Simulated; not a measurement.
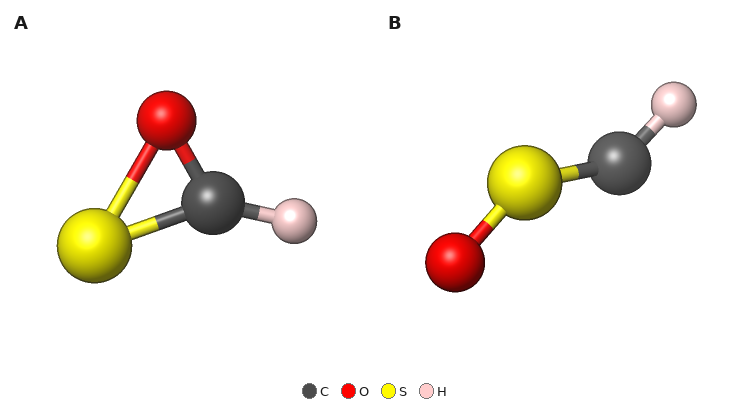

2 stationary structures of one formula. Charge +1, singlet. Geometries: PBE0-D4/def2-TZVP. Electronic energies: r2SCAN-D4/def2-TZVPP, without zero-point energy. No frequency run is at hand to confirm each as a minimum.

> Which is lowest in energy, and by how much?

A is lowest (Cs); B lies 190.6 kJ/mol above it (Cs).

Give E(B) − E(A) in kJ/mol at these levels too: B3LYP-D4/def2-TZVPP; ωB97M-V/def2-TZVPP; PBE0-D4/def2-TZVPP; RHF-CCSD(T) (frozen core)/def2-TZVPP; PBE-D4/def2-TZVPP; PBE0-D4/def2-TZVP; r2SCAN-D4/def2-TZVPP.

```
                               level  E(B) − E(A) (kJ/mol)
                 B3LYP-D4/def2-TZVPP                +207.9
                  ωB97M-V/def2-TZVPP                +228.9
                  PBE0-D4/def2-TZVPP                +214.1
RHF-CCSD(T) (frozen core)/def2-TZVPP                +199.1
                   PBE-D4/def2-TZVPP                +194.2
                   PBE0-D4/def2-TZVP                +214.4
                r2SCAN-D4/def2-TZVPP                +190.6
```

Timing: 14 timed runs behind this (inputs of 4 atoms) took 1.2 to 17 s of wall time each (median 2.3 s), on 2 threads of Intel Xeon Platinum 8175M. The hosts were shared with other jobs. The program was a development build.
